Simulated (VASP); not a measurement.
# Pb(100)-c(2x2)-N, bridge site in VASP, part 2 of 3

How does Pb(100)-c(2x2)-N, bridge site behave as a surface?

VASP 6.6.1; PBE, spin-polarised, with small moments to start from; plane waves and PAW (Pb, N).

So far: The starting structure; Surface relaxation.

## (2) Surface relaxation (continued)

The steps of the relaxation:

| step | energy less that of the first step (eV) | largest force (eV/Å) |
| --- | --- | --- |
| 1 | 0.0000 | 0.8941 |
| 2 | -0.0675 | 0.4382 |
| 3 | -0.0793 | 0.3863 |
| 4 | -0.0988 | 0.3173 |
| 5 | -0.1370 | 0.1440 |
| 6 | -0.1245 | 0.4320 |
| 7 | -0.1461 | 0.1764 |
| 8 | -0.1540 | 0.1805 |
| 9 | -0.1559 | 0.3381 |
| 10 | -0.1606 | 0.3073 |
| 11 | -0.1709 | 0.2221 |
| 12 | -0.1756 | 0.1330 |
| 13 | -0.1765 | 0.0948 |
| 14 | -0.1793 | 0.0802 |
| 15 | -0.1853 | 0.0527 |
| 16 | -0.1854 | 0.0508 |
| 17 | -0.1874 | 0.0232 |

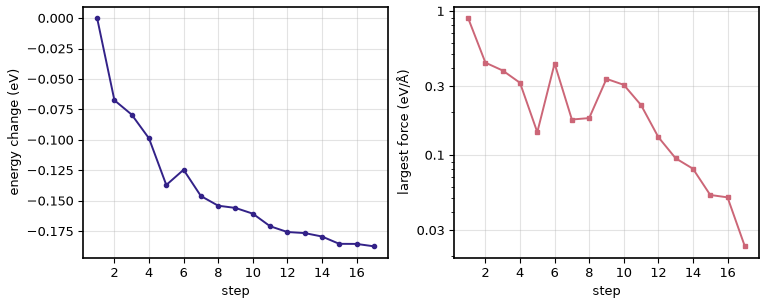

Energy and largest force along the relaxation.

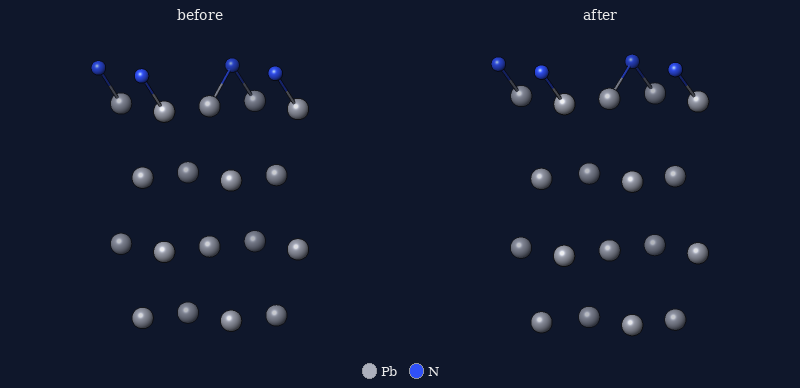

Before and after, at one scale.

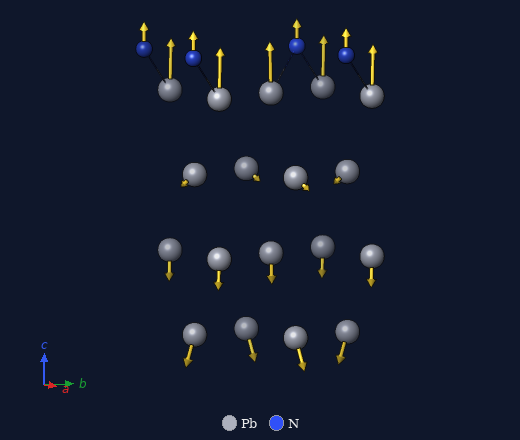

Displacements in the relaxation, exaggerated; the longest in the cell stands for 0.26 Å. Some periodic images of atoms are drawn too.

The atoms that moved most (Å):

| atom | dx | dy | dz | length |
| --- | --- | --- | --- | --- |
| Pb7 | -0.009 | 0.009 | 0.264 | 0.264 |
| Pb8 | 0.009 | -0.009 | 0.264 | 0.264 |
| Pb1 | 0.032 | 0.032 | -0.152 | 0.158 |
| Pb2 | -0.032 | -0.032 | -0.152 | 0.158 |
| Pb3 | 0.006 | -0.006 | -0.137 | 0.137 |
| Pb4 | -0.006 | 0.006 | -0.137 | 0.137 |
| N9 | 0.000 | 0.000 | 0.133 | 0.133 |
| Pb5 | 0.035 | 0.035 | -0.041 | 0.065 |

The relaxed structure:

```xyz
9
Lattice="4.9500 0.0000 0.0000 0.0000 4.9500 0.0000 0.0000 0.0000 25.7794" Properties=species:S:1:pos:R:3
Pb    0.0322    2.5072    8.3483
Pb    2.4428   -0.0322    8.3483
Pb    0.0058   -0.0058   10.8378
Pb    2.4692    2.4808   10.8378
Pb    0.0354    2.5104   13.4085
Pb    2.4396   -0.0354   13.4085
Pb   -0.0091    0.0091   16.1891
Pb    2.4841    2.4659   16.1891
N     1.2375    3.7125   17.4120
```

This step gave:

| Property | Result |
| --- | --- |
| electronic cycles | 209 |
| electrons | 37 |
| free energy (TOTEN) | -33.18 eV |
| energy at zero smearing | -33.10 eV |
| Fermi energy | -0.9023 eV |
| metallic | yes |
| dipole moment | 0, 0, 0.2418 e·Å |

The spin moment in the PAW sphere vanishes on all atoms.

The run ended after 17 ionic steps, 0.187 eV below its first step, once the forces on the free atoms met EDIFFG = -0.03.

VASP counts the dipole in electrons times Å, so a positive number points the physical dipole along −c.

## (3) Potential and states of the slab

A static run writes the electrostatic potential without exchange and correlation (LVHAR), which is flat in the vacuum and gives the level to count from. The dipole correction cancels the field that unlike faces would set up across the vacuum.

INCAR reads:

```
SYSTEM = Pb8N
PREC = Normal
ENCUT = 400
EDIFF = 1E-06
NELM = 120
ISMEAR = -1
SIGMA = 0.1
LREAL = .FALSE.
ALGO = Fast
GGA = PE
NBANDS = 49
ISPIN = 2
MAGMOM = 0.6 0.6 0.6 0.6 0.6 0.6 0.6 0.6 0.6
LORBIT = 11
LWAVE = .TRUE.
LCHARG = .TRUE.
IDIPOL = 3
LDIPOL = .TRUE.
DIPOL = 0.5 0.5 0.496
LVHAR = .TRUE.
LVACPOTAV = .TRUE.
LELF = .TRUE.
NEDOS = 1500
```

POSCAR reads:

```
Pb8N
1.0
    4.9500000000      0.0000000000      0.0000000000
    0.0000000000      4.9500000000      0.0000000000
    0.0000000000      0.0000000000     25.7794162949
Pb N
8 1
Direct
    0.0065081618      0.5065081618      0.3238373530
    0.4934918382      0.9934918382      0.3238373530
    0.0011645819      0.9988354181      0.4204034368
    0.4988354181      0.5011645819      0.4204034368
    0.0071565349      0.5071565349      0.5201258772
    0.4928434651      0.9928434651      0.5201258772
    0.9981642175      0.0018357825      0.6279846001
    0.5018357825      0.4981642175      0.6279846001
    0.2500000000      0.7500000000      0.6754223568
```

KPOINTS reads:

```
Automatic mesh
0
Gamma
6 6 1
0 0 0
```

KPOINTS_OPT reads:

```
Line mode
14
Line-mode
Reciprocal
  0.50000000   0.50000000   0.00000000 M
  0.00000000   0.00000000   0.00000000 GAMMA

  0.00000000   0.00000000   0.00000000 GAMMA
  0.00000000   0.50000000   0.00000000 X

  0.00000000   0.50000000   0.00000000 X
  0.50000000   0.50000000   0.00000000 M
```

The projector-augmented-wave data sets are Pb and N (PBE family, release 64).

Run with:

```console
> mpirun -np 4 vasp_std
```

Log:

```text
[banner, memory and clock lines left out]
running    4 mpi-ranks, on    1 nodes
 distrk:  each k-point on    4 cores,    1 groups
 distr:  one band on    1 cores,    4 groups

 POSCAR found type information on POSCAR PbN
 POSCAR found :  2 types and       9 ions
 LDA part: xc-table for (Slater+PW92), standard interpolation
|                                                                             |
|           W    W    AA    RRRRR   N    N  II  N    N   GGGG   !!!           |
|           W    W   A  A   R    R  NN   N  II  NN   N  G    G  !!!           |
|           W    W  A    A  R    R  N N  N  II  N N  N  G       !!!           |
|           W WW W  AAAAAA  RRRRR   N  N N  II  N  N N  G  GGG   !            |
|           WW  WW  A    A  R   R   N   NN  II  N   NN  G    G                |
|           W    W  A    A  R    R  N    N  II  N    N   GGGG   !!!           |
|                                                                             |
|     The number of bands has been changed from the values supplied in        |
|     The orbitals not found in the WAVECAR file will be initialized with     |
|     random numbers, which is usually adequate. For correlated               |
|     calculations, however, you should redo the groundstate calculation.     |
|     I found NBANDS = 49. Now, NBANDS = 52.                                  |
|                                                                             |

 POSCAR, INCAR and KPOINTS ok, starting setup
 FFT: planning ... GRIDC
 FFT: planning ... GRID_SOFT
 FFT: planning ... GRID
 WAVECAR not read
 entering main loop
       N       E                     dE             d eps       ncg     rms          rms(c)
DAV:   1     0.175703113496E+03    0.17570E+03   -0.84114E+03  2704   0.397E+02
DAV:   2    -0.564975997364E+01   -0.18135E+03   -0.16832E+03  3664   0.856E+01
DAV:   3    -0.357609722914E+02   -0.30111E+02   -0.28971E+02  3404   0.371E+01
DAV:   4    -0.370276748920E+02   -0.12667E+01   -0.12636E+01  3440   0.823E+00
DAV:   5    -0.370519511654E+02   -0.24276E-01   -0.24273E-01  3560   0.113E+00    0.212E+01
RMM:   6    -0.494821927289E+02   -0.12430E+02   -0.30554E+00  3355   0.329E+00    0.240E+01
RMM:   7    -0.444422896249E+02    0.50399E+01   -0.54804E+00  3526   0.465E+00    0.149E+01
RMM:   8    -0.326432874356E+02    0.11799E+02   -0.11895E+00  3186   0.229E+00    0.813E+00
RMM:   9    -0.313671259454E+02    0.12762E+01   -0.50403E-01  3364   0.143E+00    0.355E+00
RMM:  10    -0.315842186029E+02   -0.21709E+00   -0.42432E-02  3515   0.513E-01    0.292E+00
RMM:  11    -0.318769993641E+02   -0.29278E+00   -0.14115E-01  3343   0.948E-01    0.169E+00
RMM:  12    -0.319861287603E+02   -0.10913E+00   -0.25950E-02  3425   0.443E-01    0.141E+00
RMM:  13    -0.322816667768E+02   -0.29554E+00   -0.81603E-02  3673   0.533E-01    0.118E+00
RMM:  14    -0.327299351829E+02   -0.44827E+00   -0.14153E-01  4044   0.649E-01    0.109E+00
RMM:  15    -0.328433536222E+02   -0.11342E+00   -0.33497E-02  3843   0.375E-01    0.617E-01
RMM:  16    -0.329374732293E+02   -0.94120E-01   -0.72166E-02  4041   0.461E-01    0.287E-01
RMM:  17    -0.329831204060E+02   -0.45647E-01   -0.10861E-02  3767   0.222E-01    0.185E-01
RMM:  18    -0.330229175703E+02   -0.39797E-01   -0.41225E-03  3711   0.135E-01    0.121E-01
RMM:  19    -0.330916220326E+02   -0.68704E-01   -0.68785E-03  3896   0.142E-01    0.816E-02
RMM:  20    -0.331183523877E+02   -0.26730E-01   -0.15589E-03  3761   0.709E-02    0.659E-02
RMM:  21    -0.331315660379E+02   -0.13214E-01   -0.37864E-04  3746   0.387E-02    0.518E-02
RMM:  22    -0.331585503266E+02   -0.26984E-01   -0.10168E-03  3953   0.552E-02    0.374E-02
RMM:  23    -0.331643743328E+02   -0.58240E-02   -0.15142E-04  3728   0.213E-02    0.288E-02
RMM:  24    -0.331717634071E+02   -0.73891E-02   -0.84903E-05  3843   0.183E-02    0.185E-02
RMM:  25    -0.331805071629E+02   -0.87438E-02   -0.12524E-04  3949   0.176E-02    0.107E-02
RMM:  26    -0.331809292344E+02   -0.42207E-03   -0.12345E-05  3486   0.581E-03    0.798E-03
RMM:  27    -0.331824568160E+02   -0.15276E-02   -0.20978E-05  3701   0.783E-03    0.581E-03
RMM:  28    -0.331827230099E+02   -0.26619E-03   -0.46680E-06  3471   0.341E-03    0.289E-03
RMM:  29    -0.331827794487E+02   -0.56439E-04   -0.10767E-06  3277   0.169E-03    0.164E-03
RMM:  30    -0.331828184694E+02   -0.39021E-04   -0.96728E-07  3345   0.140E-03    0.127E-03
RMM:  31    -0.331828264007E+02   -0.79313E-05   -0.24310E-07  3002   0.759E-04    0.756E-04
RMM:  32    -0.331828320057E+02   -0.56050E-05   -0.13707E-07  2976   0.659E-04    0.569E-04
RMM:  33    -0.331828339042E+02   -0.18985E-05   -0.51178E-08  2784   0.472E-04    0.502E-04
RMM:  34    -0.331828350104E+02   -0.11062E-05   -0.87177E-09  2495   0.363E-04    0.353E-04
RMM:  35    -0.331828364439E+02   -0.14336E-05   -0.37706E-08  2739   0.442E-04    0.195E-04
RMM:  36    -0.331828366183E+02   -0.17437E-06   -0.36095E-09  2336   0.339E-04
|                                                                             |
|           W    W    AA    RRRRR   N    N  II  N    N   GGGG   !!!           |
|           W    W   A  A   R    R  NN   N  II  NN   N  G    G  !!!           |
|           W    W  A    A  R    R  N N  N  II  N N  N  G       !!!           |
|           W WW W  AAAAAA  RRRRR   N  N N  II  N  N N  G  GGG   !            |
|           WW  WW  A    A  R   R   N   NN  II  N   NN  G    G                |
|           W    W  A    A  R    R  N    N  II  N    N   GGGG   !!!           |
|                                                                             |
|     Did not find any points to average over, which means that no vacuum     |
|     field-free region was found. Please increase the size of  your cell     |
|     in the dimension of the dipole correction to obtain accurate            |
|     workfunction values.                                                    |
|                                                                             |

   1 F= -.33182837E+02 E0= -.33103498E+02  d E =-.158678E+00  mag=    -0.0000
 Start KPOINTS_OPT (optional k-point list driver)
k-point batch [1-13\42]
       N       E                     dE             ncg
DAV:   1    -0.363012430967E+03   -0.66617E+04     2704
DAV:   2    -0.257398210858E+04   -0.22110E+04     3616
DAV:   3    -0.288572037648E+04   -0.31174E+03     3520
DAV:   4    -0.290093012683E+04   -0.15210E+02     3640
DAV:   5    -0.290123598749E+04   -0.30586E+00     3660
DAV:   6    -0.290124478327E+04   -0.87958E-02     3668
DAV:   7    -0.290124513999E+04   -0.35672E-03     3752
DAV:   8    -0.290124515295E+04   -0.12965E-04     3420
DAV:   9    -0.290124515357E+04   -0.61124E-06     2672
[...]
k-point batch [40-42\42]
       N       E                     dE             ncg
DAV:   1     0.718796403767E+04   -0.28164E+04      624
DAV:   2     0.669319652217E+04   -0.49477E+03      832
DAV:   3     0.662970544864E+04   -0.63491E+02      824
DAV:   4     0.662636813559E+04   -0.33373E+01      864
DAV:   5     0.662630674501E+04   -0.61391E-01      832
DAV:   6     0.662630453594E+04   -0.22091E-02      872
DAV:   7     0.662630444420E+04   -0.91741E-04      856
DAV:   8     0.662630444139E+04   -0.28122E-05      760
DAV:   9     0.662630444122E+04   -0.16993E-06      592
 writing wavefunctions
```

Run time: 7 min. Hardware: 4 MPI ranks of AMD EPYC 7R43, shared host; peak memory 1.3 GiB.

Parts of OUTCAR (step 3):

```text
 Found     13 irreducible k-points:

   k-points           NKPTS =     13   k-points in BZ     NKDIM =     13   number of bands    NBANDS=     52

   NELECT =      37.0000    total number of electrons

 dipolmoment           0.000000      0.000000      0.241556 electrons x Angstroem

 E-fermi :  -0.9004

 spin component 1
 k-point     1 :       0.0000    0.0000    0.0000
  band No.  band energies     occupation
    ...
     15      -2.0320      0.99999
     16      -1.9092      0.99996
     17      -1.7816      0.99985
     18      -1.2247      0.96239
     19      -1.0959      0.87595
     20      -0.1606      0.00061
     21       0.0824      0.00005
     22       0.1184      0.00004
     23       0.1722      0.00002
     24       1.0980      0.00000
    ...

 k-point     2 :       0.1667    0.0000    0.0000
  band No.  band energies     occupation
    ...
     15      -2.1526      1.00000
     16      -1.8556      0.99993
     17      -1.7044      0.99968
     18      -1.1897      0.94749
     19      -1.0799      0.85751
     20      -0.6334      0.06472
     21       0.1691      0.00002
     22       0.6239      0.00000
     23       0.7555      0.00000
     24       0.8712      0.00000
    ...

 k-point     3 :       0.3333    0.0000    0.0000
  band No.  band energies     occupation
    ...
     14      -2.1402      1.00000
     15      -1.9669      0.99998
     16      -1.8224      0.99990
     17      -1.3911      0.99266
     18      -1.2398      0.96749
     19      -0.8650      0.41233
     20      -0.4428      0.01019
     21      -0.3212      0.00304
     22      -0.2067      0.00097
     23       0.1865      0.00002
    ...

 k-point     4 :       0.5000    0.0000    0.0000
  band No.  band energies     occupation
    ...
     14      -1.9283      0.99997
     15      -1.8435      0.99992
     16      -1.7098      0.99969
     17      -1.6535      0.99946
     18      -1.5091      0.99773
     19      -0.8200      0.30907
     20      -0.7950      0.25842
     21      -0.4805      0.01478
     22       0.0072      0.00011
     23       0.0268      0.00009
    ...

  Total       -1.2020503     -1.2020503     -0.4354356     -0.3143868     -0.0000000     -0.0000000
  in kB       -3.0489461     -3.0489461     -1.1044626     -0.7974278     -0.0000000     -0.0000000
  external PRESSURE =      -2.4007849 kB  Pullay stress =       0.0000000 kB

 POSITION                                       TOTAL-FORCE (eV/Angst)
 -----------------------------------------------------------------------------------
      0.03222      2.50722      8.34834        -0.009599     -0.009599      0.018220
      2.44278      4.91778      8.34834         0.009599      0.009599      0.018220
      0.00576      4.94424     10.83776         0.005047     -0.005047     -0.014901
      2.46924      2.48076     10.83776        -0.005047      0.005047     -0.014901
      0.03542      2.51042     13.40854        -0.010713     -0.010713     -0.017224
      2.43958      4.91458     13.40854         0.010713      0.010713     -0.017224
      4.94091      0.00909     16.18908         0.001682     -0.001682      0.002252
      2.48409      2.46591     16.18908        -0.001682      0.001682      0.002252
      1.23750      3.71250     17.41199        -0.000000     -0.000000      0.023306
 -----------------------------------------------------------------------------------
    total drift:                                0.000000      0.000000     -0.000290

  FREE ENERGIE OF THE ION-ELECTRON SYSTEM (eV)
  ---------------------------------------------------
  free  energy   TOTEN  =       -33.1828366183 eV

  energy  without entropy=      -33.0241584357  energy(sigma->0) =      -33.10349753

 vacuum level on the upper side and lower side of the slab         4.704         2.915

 total charge
# of ion       s       p       d       tot
------------------------------------------
    1        1.725   1.250   0.046   3.021
    2        1.725   1.250   0.046   3.021
    3        1.749   1.299   0.069   3.118
    4        1.749   1.299   0.069   3.118
    5        1.728   1.273   0.058   3.059
    6        1.728   1.273   0.058   3.059
    7        1.717   1.368   0.138   3.224
    8        1.717   1.368   0.138   3.224
    9        1.332   2.138   0.000   3.470
--------------------------------------------------
tot         15.172  12.521   0.621  28.313

 magnetization (x)
# of ion       s       p       d       tot
------------------------------------------
    1        0.000   0.000   0.000   0.000
    2        0.000   0.000   0.000   0.000
    3        0.000  -0.000   0.000  -0.000
    4        0.000  -0.000   0.000  -0.000
    5        0.000   0.000  -0.000   0.000
    6        0.000   0.000  -0.000   0.000
    7        0.000  -0.000  -0.000  -0.000
    8        0.000  -0.000  -0.000  -0.000
    9       -0.000  -0.000   0.000  -0.000
--------------------------------------------------
tot          0.000  -0.000   0.000   0.000

[... 7 parts as in an earlier step ...]

[... 10 further parts left out ...]
```

With spin, VASP writes an ELF for each channel.

Numbers from this step:

```
electronic cycles                          : 36
Fermi energy                               : -0.9004 eV
DOS at the Fermi level                     : 4.763 states/eV/cell
dipole moment                              : 0, 0, 0.2416 e·Å
vacuum levels                              : 4.704, 2.915 eV
work functions of the upper and lower face : 5.604, 3.815 eV
```

Spin up. The electronic bands at the labelled points (eV, zero at the Fermi level; # counts the bands kept):

| point | #15 | #16 | #17 | #18 | #19 | #20 | #21 | #22 |
| --- | --- | --- | --- | --- | --- | --- | --- | --- |
| M | -2.19 | -1.88 | -0.83 | 0.06 | 0.38 | 1.32 | 1.45 | 2.10 |
| Γ | -1.01 | -0.88 | -0.32 | -0.20 | 0.74 | 0.98 | 1.02 | 1.07 |
| X | -0.81 | -0.75 | -0.61 | 0.08 | 0.11 | 0.42 | 0.91 | 0.93 |
| M | -2.19 | -1.88 | -0.83 | 0.06 | 0.38 | 1.32 | 1.45 | 2.10 |

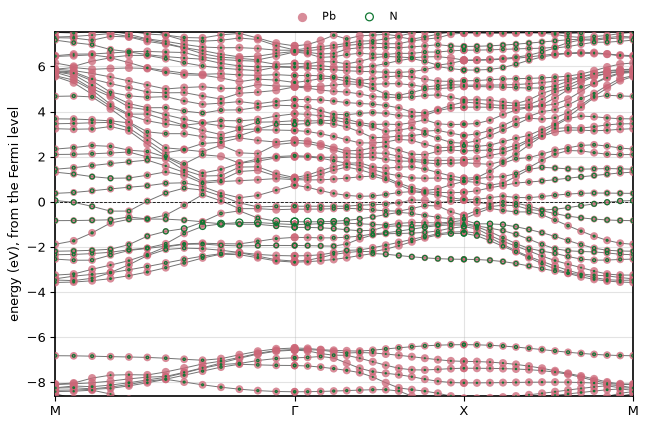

Electronic bands along the path; dots are coloured as in the legend, and their area grows with the weight.

The density of states has structure finer than the step of the table below, so its rows give means over 1 eV, whole bins alone (the curve runs from -12.0 to 7.95 eV). Peaks (eV: height): total -2.2: 7.88, -0.3: 6.10, 3.3: 7.40, 5.6: 8.60; Pb s -8.3: 4.71, -7.4: 4.80; Pb p -2.2: 4.19, 3.2: 4.06, 4.1: 3.80, 5.3: 3.01; N s -8.3: 0.066, -6.4: 0.219, -2.2: 0.033, 4.7: 0.0392.

Means over bins of 0.073 eV. Density of states against energy, zero at the Fermi level; means over each step; values in states/eV/cell:

| energy (eV) | total | Pb s | Pb p | Pb d | N s | N p |
| --- | --- | --- | --- | --- | --- | --- |
| -11 | 0.632 | 0.486 | 0.0184 | 5.6e-6 | 0.00230 | 0 |
| -10 | 1.68 | 1.26 | 0.0892 | 0.00334 | 0.0124 | 4.8e-4 |
| -9 | 2.77 | 2.11 | 0.151 | 0.0127 | 0.0188 | 0.0146 |
| -8 | 5.35 | 4.29 | 0.209 | 0.0364 | 0.0382 | 0.0539 |
| -7 | 4.57 | 3.73 | 0.150 | 0.0309 | 0.101 | 0.0417 |
| -6 | 0.976 | 0.709 | 0.0374 | 0.00891 | 0.0779 | 0.0162 |
| -5 | 1.1e-4 | 5.6e-5 | 0 | 0 | 1.6e-5 | 0 |
| -4 | 0.142 | 0.00187 | 0.0840 | 6.3e-4 | 1.1e-4 | 0.00438 |
| -3 | 3.26 | 0.0725 | 1.83 | 0.0475 | 0.00654 | 0.230 |
| -2 | 6.87 | 0.290 | 3.67 | 0.140 | 0.0200 | 0.546 |
| -1 | 5.94 | 0.316 | 2.64 | 0.199 | 0.00964 | 0.916 |
| 0 | 5.01 | 0.233 | 2.47 | 0.206 | 0.00700 | 0.450 |
| 1 | 5.82 | 0.206 | 3.09 | 0.315 | 0.00456 | 0.281 |
| 2 | 6.30 | 0.202 | 3.47 | 0.385 | 0.0102 | 0.183 |
| 3 | 6.63 | 0.163 | 3.70 | 0.445 | 0.0120 | 0.132 |
| 4 | 6.39 | 0.121 | 3.26 | 0.443 | 0.0271 | 0.106 |
| 5 | 6.65 | 0.113 | 2.50 | 0.513 | 0.0342 | 0.118 |
| 6 | 7.78 | 0.123 | 1.97 | 0.787 | 0.0116 | 0.136 |
| 7 | 9.65 | 0.183 | 1.07 | 1.68 | 0.00998 | 0.155 |

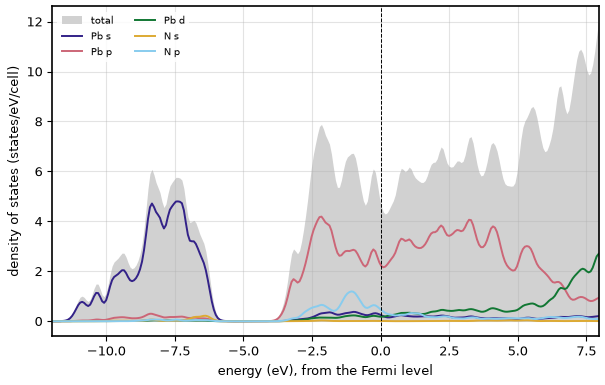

Density of states, plotted against energy.

The planar average of the electrostatic potential oscillates, so the rows of the table below give means over windows of 2.66 Å about each position, cut where the curve ends. Its maxima inside the range that stand out by 2 % of the span (Å: eV): 9.6: -0.0862, 12.2: 0.408, 14.8: 1.39, 25.2: 5.61. Its minima: 8.4: -8.66, 10.8: -8.72, 13.4: -8.64, 16.2: -8.44.

Zero at the Fermi level. The planar average of the electrostatic potential by height; means over each step:

| height (Å) | planar average of the electrostatic potential (eV) |
| --- | --- |
| 1.33 | 3.83 |
| 3.99 | 3.82 |
| 6.65 | 1.31 |
| 9.31 | -5.09 |
| 11.97 | -4.75 |
| 14.63 | -3.77 |
| 17.29 | -1.55 |
| 19.95 | 5.58 |
| 22.61 | 5.61 |
| 25.27 | 5.47 |

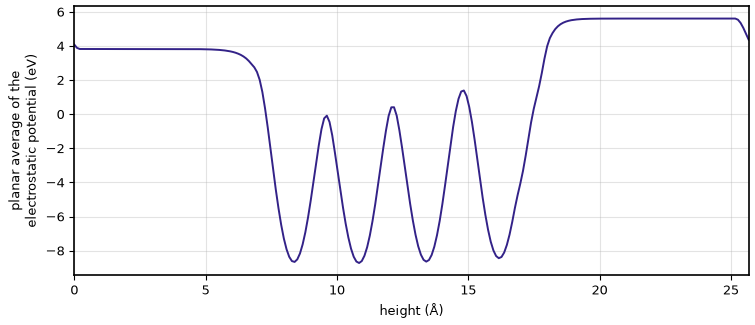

Planar average of the electrostatic potential against height.

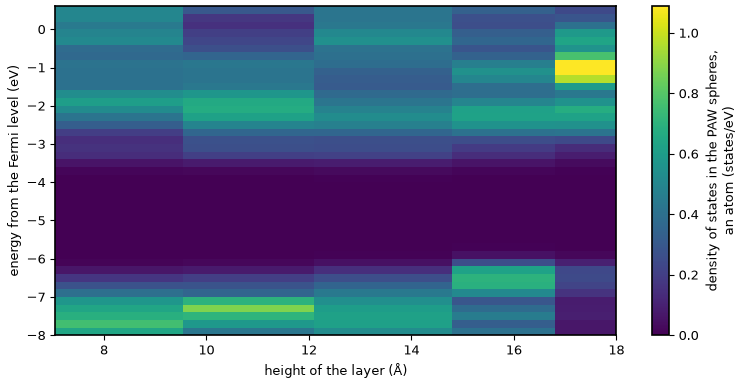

Density of states in the PAW spheres, an atom over height of the layer and energy from the Fermi level.

[end of part 2 of 3]

[Lines on the potential files, build, host, timing and source positions are cut from VASP's logs without a mark.]

[Logs are printed without paths, hosts, clocks, repeated set-up lines and the standing remarks that a program may print on its own settings, such as how far it seeks lower states.]

[Hosts, paths, dates, database ids (printed as entryN), source tags and the programs' standing remarks are cut or masked in the printed files.]

[Runs that stopped without an error message from VASP are left out.]

[In band tables of VASP the shares of atoms and orbitals are scaled to a sum of 1 inside the atoms' spheres.]
